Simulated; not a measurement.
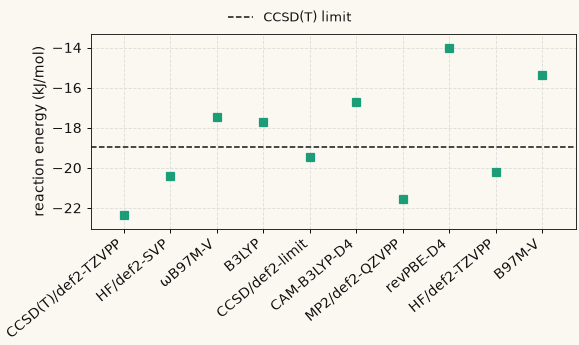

Electronic reaction energy of CH₇AsSi ([SiH3]C[AsH2]) + C₃H₈S (CCSC) → C₂H₉AsSi (C[AsH]C[SiH3]) + C₂H₆S (CCS) (SMILES in brackets) at several levels (functionals in def2-TZVPP unless a basis is named), isolated molecules at PBE0-D4 triple-zeta geometries, minima by their frequencies, no zero-point or thermal terms. The line is frozen-core CCSD(T) at the basis limit (MP2 extrapolated from triple and quadruple zeta, plus CCSD(T) less MP2 in a smaller set). No dispersion term is added to B3LYP. The distance of CCSD(T)/def2-TZVPP, HF/def2-SVP and MP2/def2-QZVPP to the limit includes basis error.

**What range do the values span, the line included?**

From −22.4 kJ/mol (CCSD(T)/def2-TZVPP) to −14.0 kJ/mol (revPBE-D4).

**What do zero-point energy and temperature add?**

Zero-point change −0.4 kJ/mol; at 298.15 K and 1 bar the CCSD(T) limit plus thermal terms gives an enthalpy of reaction of −18.7 and a free energy of −20.7 kJ/mol (harmonic PBE0-D4 modes, ideal gas).

Known limits of this run: no scalar relativity up to krypton; outer-core shells are correlated without core-valence functions, which makes the correlated values less sure; one conformer of each flexible molecule.
